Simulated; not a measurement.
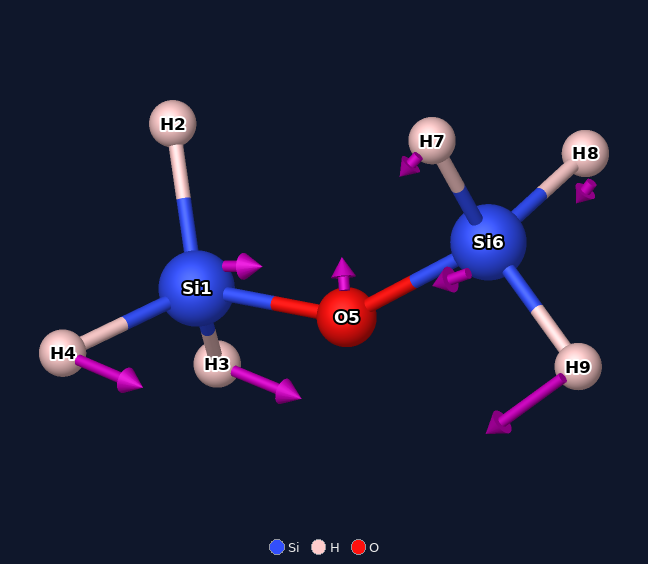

The arrows show one normal mode. Harmonic vibrations computed with RKS PBE0-D4/def2-TZVP at a stationary point of the same level. It is a saddle point of order 1.

Q: At what wavenumber does it lie?

A: 602 cm⁻¹; it is mode 4 of 21 counted from the lowest.

Timing: the PBE0-D4/def2-TZVP vibrational analysis behind this (9 atoms in its input) took 38 s of wall time on 4 threads of AMD EPYC 7R13. The host was shared, so the time is rough. The program was a development build.
